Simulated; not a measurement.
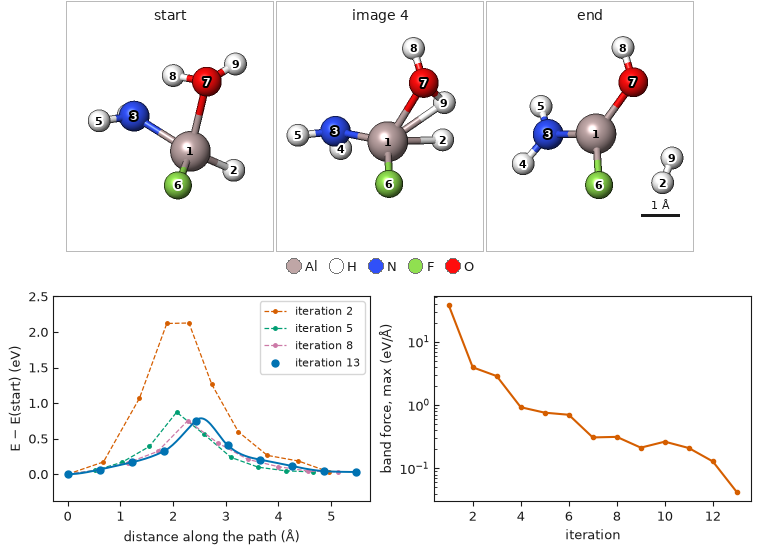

NEB run on AlNH5OF. Images are numbered from 0 (start) to 9 (end). The plot follows the band through its iterations. The picture is a ball-and-stick view, seen at a tilt.

All numbers below come from an electronic-structure code, RKS PBE/def2-SVP. Set-up: 8 movable images; no climbing image; force threshold 0.05 eV/Å; iteration limit 60; starting path through a guess of the saddle point.

Did the band converge, and can the barrier be trusted?

Answer. The run is converged, with reservations. The band converged in 13 iterations. The largest component of the band force went from 38 to 0.042 eV/Å. No image climbed, so unless symmetry puts the highest image on the saddle point, the true maximum along this path can be higher. The first iteration put the highest image at 6.35 eV. The energy climbs by 0.75 eV to image 4 and then falls by 0.72 eV, so the end point sits at +0.03 eV.

The run took 2.2 min on 2 threads of Arm Neoverse V1 (shared host), peak memory 0.12 GiB.
